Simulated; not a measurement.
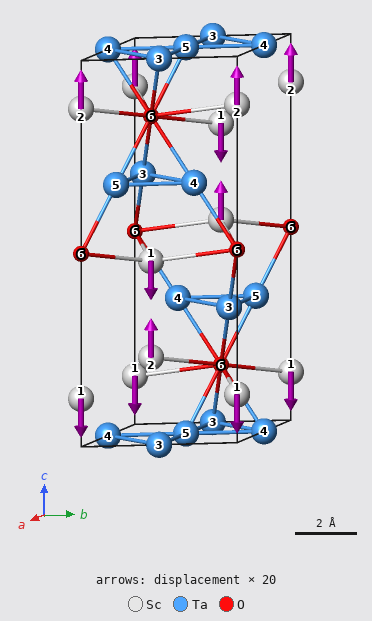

This is a relaxation of crystalline Sc₂Ta₃O (a generated structure, set up in R-3m) (coarse preliminary run). The starting structure is drawn; purple arrows show the displacements (the part carried along by the change of the cell is left out), 20 times their true length.

Style: ball-and-stick. Shown: the conventional cell (3 times the calculation's cell), slightly off an axis. Lengths and directions refer to the drawn axes.

Computed with an electronic-structure code, DFT PBE, scalar-relativistic, plane waves, PAW.

Input file:
```yaml
crystal:
  lattice:
    - [2.61562656, 1.5101327, 4.29795851]
    - [-2.61562656, 1.5101327, 4.29795851]
    - [0.0, -3.0202654, 4.29795851]
  atoms:
    - { symbol: Sc, position: [0.12468, 0.12468, 0.12468] }
    - { symbol: Sc, position: [0.87532, 0.87532, 0.87532] }
    - { symbol: Ta, position: [0.0, 0.5, 0.5] }
    - { symbol: Ta, position: [0.5, 0.5, 0.0] }
    - { symbol: Ta, position: [0.5, 0.0, 0.5] }
    - { symbol: O, position: [0.5, 0.5, 0.5] }
basis:
  ecutwfc: 420
kpoints:
  mp_grid: { grid: [6, 6, 6] }
hamiltonian:
  xc: pbe
scf:
  occupations: { method: gaussian, width: 0.1 }
  lower_state_search: "off"
output:
  forces: true
  stress: true
  eigenvalues: true
relax:
  adjacent_minimum: "off"
  f_tol: 0.04
  max_steps: 70
  cell: { stress_tol: 0.4 }
```

Command:
```bash
dft run input.yaml --threads 1 --pin off --max-ram 2560MiB --backend cpu --events-out ev --progress --plain --runs-dir out
```

What did the optimiser do to the structure, and how much energy did it gain?

The energy falls by 178 meV per atom in 10 accepted moves (13 points after the start). Largest force component: 0.04 eV/Å at the start, 0.0021 eV/Å at the end. The pressure goes from 12.70 to 0.04 GPa. The line search rejected the trial step at point 8 of the run, counted from 0. The SCF was repeated twice at an unchanged geometry on a basis and grid sized afresh for the cell, which shifted the energy by 12.1 meV per atom at most. The largest moves relative to the cell, 0.066 Å, are those of Sc1 and Sc2. Sc2 goes along +c. Ta and O stay in place. Cell: a = b 5.231 → 5.960 Å (+13.9 %), c 12.894 → 9.944 Å (−22.9 %). Volume +0.1 %. Near-neighbour distances that change, for instance: Sc1–Sc2 3.215 → 2.348 Å, Sc1–O6 3.068 → 3.475 Å, Sc1–Sc2 (another image) 3.208 → 3.574 Å, Ta3–Ta4 2.616 → 2.980 Å. Among the angles between lasting bonds that change: Ta3–O6–Ta4 120.3° → 102.8°, Ta3–O6–Ta4 59.7° → 77.2°, Ta3–Ta5–O6 119.9° → 128.6°. The space group stays R-3m (No. 166). The run took 2.9 min on 1 thread of Intel(R) Xeon(R) Processor @ 2.70GHz, on a shared host, peak memory 0.48 GiB.
